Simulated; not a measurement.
# Counting the atoms in a cell of CsI

CsI, cubic, space group F4̄3m (No. 216), a = 8.541 Å. The picture shows the structure after relaxing cell and atoms with PBEsol.

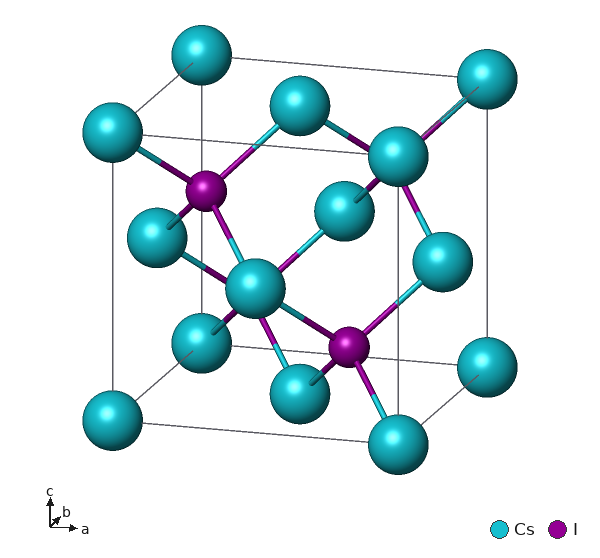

The picture shows more atoms than one cell owns: a corner is shared by eight cells, an edge by four and a face by two. That gives:

```
element        place  drawn  share of each  atoms
     Cs  at a corner      8            1/8      1
     Cs    on a face      6            1/2      3
      I       inside      4              1      4
```

So the cell holds 4 Cs and 4 I, which is four formula units of CsI.

Its volume is 622.97 Å³ and the atoms in it weigh 1039.24 u, so the density is 1039.24 × 1.6605 / 622.97 = 2.77 g/cm³.

This arrangement was built for the calculation; it isn't taken from a measured crystal.

Cost of the run (cell relaxation, PBEsol, CsI, 2 atoms, k-mesh 4×4×4, cutoff 952.4 eV): 8.3 s of wall time on 4 threads of Intel Xeon Platinum 8488C (Sapphire Rapids), shared host.
